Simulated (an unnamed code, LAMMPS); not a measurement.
# A frame of liquid (Cs,Li,Na)Cl from 1300 K, run at 600 K (98 atoms) in motion, part 3 of 3

How do the atoms of a frame of liquid (Cs,Li,Na)Cl from 1300 K, run at 600 K (98 atoms) move, and what local order do they keep?

unnamed code; Kohn-Sham DFT, PBEsol, PAW (set soft_2), plane waves.

The cell: 15 Cs, 21 Li, 13 Na and 49 Cl. The starting topology of bonds comes from the classical model. The cell was made at 1300 K but the dynamics is set to 600 K: the trajectory isn't one at 1300 K. The ion parameters were fitted for water, not for melts. Only the Γ point is sampled, in a cell whose shortest periodic width is 15 Å.

So far, density (g/cm³): step 4 (structure statistics late in the run) 1.95.

## 5. Single point at the last frame (continued)

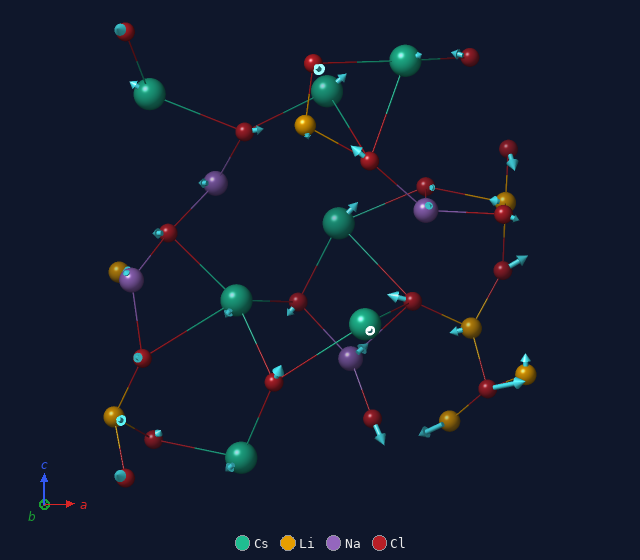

Forces as arrows; the longest in the cell is 1.33 eV/Å. Drawn is a slice 6 Å thick, seen along the normal of the ac plane. Bonds to atoms that aren't drawn are left out.

Löwdin charges by element (they lack the spilled electrons, 0.033 e an atom on average):

```tsv
element	coordination	atoms	mean charge (e)	spread	least	most
Cl	all	49	-0.693	0.02	-0.740	-0.652
Cs	all	15	0.844	0.0109	0.825	0.862
Li	all	21	0.709	0.0135	0.677	0.738
Na	all	13	0.741	0.0162	0.711	0.767
```

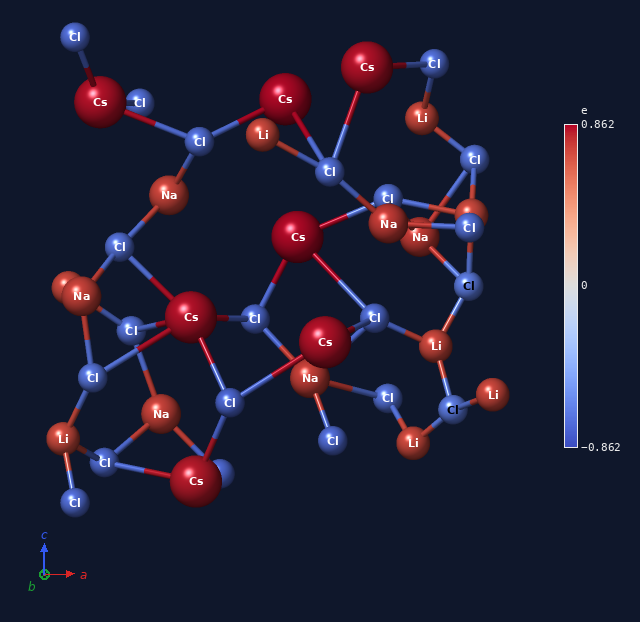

Atoms coloured by Löwdin charge. Drawn is a slice 6 Å thick, seen along the normal of the ac plane.

Density of states as counts of states in windows of 1 eV (from the Fermi level), total and the larger projections:

```tsv
from (eV)	to (eV)	total	Cl p	Cs p
-10	-8	0.0	0.0	0.0
-8	-7	41.8	0.8	40.5
-7	-6	48.2	1.2	46.5
-6	-4	0.0	0.0	0.0
-4	-3	0.1	0.1	0.0
-3	-2	51.3	47.4	0.2
-2	-1	152.1	145.5	1.1
-1	0	86.4	83.8	0.7
0	1	4.0	3.9	0.0
1	3	0.0	0.0	0.0
3	4	2.4	0.1	0.0
4	5	21.8	1.4	0.1
```

With fixed occupations the program's Fermi level is the highest filled level; weight inside the gap is the broadening of levels at its edges.

Between -26 and -10 eV lie 206 more states.

The stored curve holds about 590 of the 658 electrons; the rest, give or take the few that broadening carries across the Fermi level, lie in deeper levels below its range.

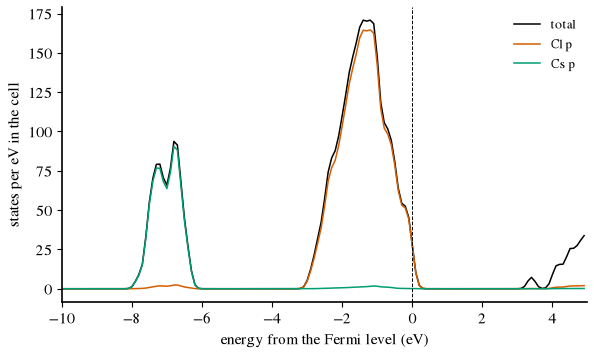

Total and projected density of states, with the broadening of the input.

The levels nearest the highest filled one (over half full), pooled over k-points and spins:

```tsv
level less the highest filled one (eV)	occupation
-0.217	2
-0.136	2
-0.130	2
-0.0866	2
-0.0587	2
0	2
3.40	0
4.06	0
4.16	0
4.30	0
4.47	0
4.51	0
```

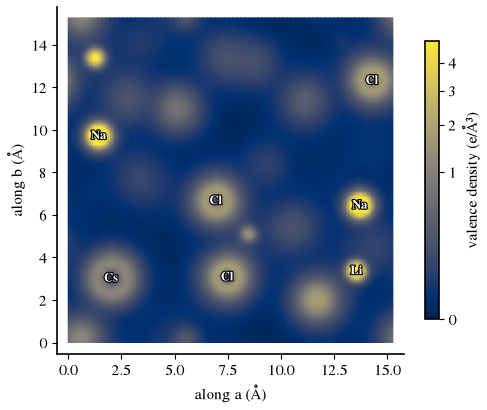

Valence density in the ab plane at fractional z = 0.441, with atoms of Cs and Li and Na and Cl within 0.2 Å of it. It is the smooth field of the valence electrons, not physical close to the nuclei. The map starts off the cell's origin, so that atoms lie inside it. The colour scale is stretched toward low values.

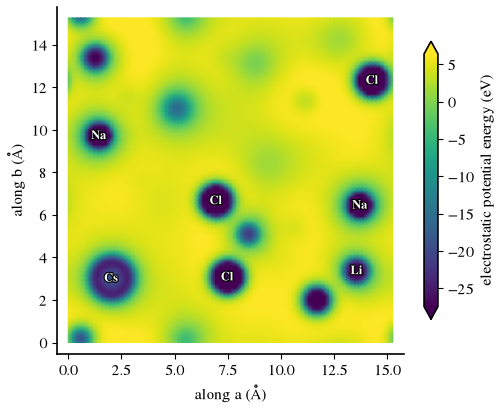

Electrostatic potential energy in the ab plane at fractional z = 0.441, with atoms of Cs and Li and Na and Cl within 0.2 Å of it. With pseudopotentials it is smooth inside the atoms' cores, unlike the true potential. The map starts off the cell's origin, so that atoms lie inside it.

Mean Löwdin charges: Cl -0.69, Cs +0.84, Li +0.71, Na +0.74 e (they miss 0.49 % of the electrons, so they add up to more than the cell's charge).

Local excerpt of 8 atoms (numbers count through the whole input) about Na37, one of the 13 Na atoms; x, y, z are measured from there.

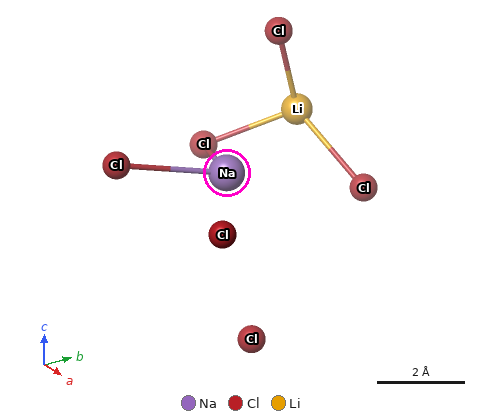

The atoms of the table, within 3.9 Å (arrows a, b, c point along x, y, z); some may hide others; the central atom is ringed.

```tsv
atom	x	y	z	distance (Å)	bonds	Löwdin charge (e)	Fx	Fy	Fz (eV/Å)
Na37	0.00	0.00	0.00	0.00	2	0.77	0.27	-0.39	0.07
Cl73	-2.43	0.87	-0.34	2.60	4	-0.67	-0.27	0.14	-0.47
Cl67	-0.51	-2.67	0.59	2.78	2	-0.71	0.17	0.24	-0.19
Li33	-1.45	2.79	0.48	3.18	3	0.71	0.04	0.03	-0.19
Cl60	0.78	3.23	-0.79	3.41	3	-0.70	-0.47	-0.09	0.39
Cl89	-1.22	2.16	2.65	3.63	4	-0.72	0.28	0.48	-0.29
Cl65	3.25	-2.11	0.06	3.87	3	-0.68	0.05	-0.38	-0.06
Cl91	1.84	-0.46	-3.41	3.90	3	-0.69	0.10	0.06	-0.09
```

The column of bonds counts only the pairs Cl-Li within 3.02 Å, Cl-Cs within 4.05 Å, Cl-Na within 3.14 Å; other neighbours, such as metal atoms beside each other in a compound, aren't counted, and periodic images can show an atom twice.

## 6. Results

```json
{"mean temperature, second half": "679 K", "temperature swing, second half": "32.44 K", "slope of the conserved energy against time, by least squares": "-0.06 meV/atom/ps", "free energy per atom": "-1626.2949 eV/atom", "pressure": "-0.7182 GPa", "r.m.s. force component": "0.3242 eV/Å", "gap (highest filled to lowest empty level)": "3.401 eV", "wall time of the 2 DFT runs": "18 min"}
```

What this shows: Over the second half of 59 fs the temperature averages 679 K, rising from about 633 to 718 K (means over the first and last quarter of that half). The conserved energy stays within 0.0053 meV/atom, peak to peak. The run spans 0.06 ps, too short for its means to be equilibrium values. The highest filled and lowest empty levels differ by 3.40 eV (at Γ alone); a semilocal functional tends to put such gaps too low. In a disordered cell it changes from sample to sample and from frame to frame.

**Limits.** The pressure of a single frame lacks the kinetic term, about 0.26 GPa here.

Measured cost of this study's runs, whether or not they are used above (Cs15Na13Li21Cl49, 98 atoms), on shared hosts:

| program | run | level | k-mesh | cutoff | hardware | wall time |
| --- | --- | --- | --- | --- | --- | --- |
| unnamed code | dynamics of 59 steps | PBEsol | 1×1×1 | 420 eV | 4 threads of Arm Neoverse V2 | 17 min |
| unnamed code | SCF and DOS | PBEsol | 1×1×1 | 420 eV | 4 threads of Arm Neoverse V2 | 53 s |

[Logs are printed without paths, hosts, clocks, repeated set-up lines and the standing remarks that a program may print on its own settings, such as how far it seeks lower states.]

[Hosts, paths, dates, database ids (printed as entryN), source tags and the programs' standing remarks are cut or masked in the printed files.]
